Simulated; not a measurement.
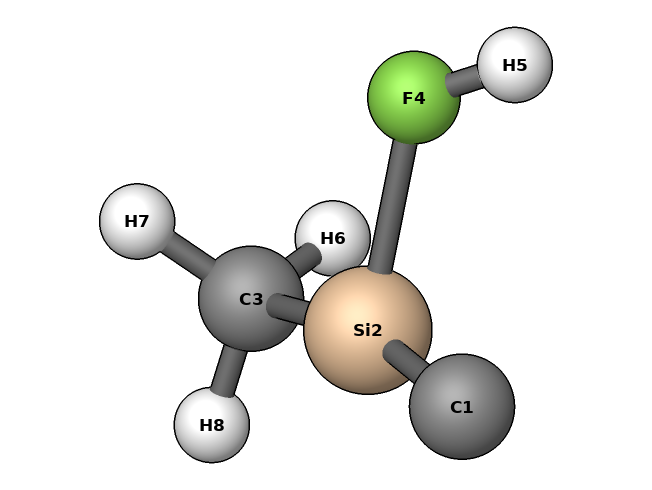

The questions are on Mulliken charges. State: charge +1, singlet. Computed geometry: PBE0-D4/def2-TZVP optimisation. No frequency run is at hand to confirm it as a minimum. Level of theory: RKS PBE0-D4/def2-TZVP.

List the Mulliken charges.

```json
{"atom": "C1", "value (e)": "−0.01"}
{"atom": "Si2", "value (e)": "0.47"}
{"atom": "C3", "value (e)": "−0.40"}
{"atom": "F4", "value (e)": "−0.21"}
{"atom": "H5", "value (e)": "0.50"}
{"atom": "H6", "value (e)": "0.21"}
{"atom": "H7", "value (e)": "0.22"}
{"atom": "H8", "value (e)": "0.22"}
```

Mulliken values depend strongly on the basis set and can even reverse the polarity of a bond.

Timing: the PBE0-D4/def2-TZVP run behind this (8 atoms in its input) took 27 s on 2 threads of Arm Neoverse V2. The host was shared, and the program was a development build.
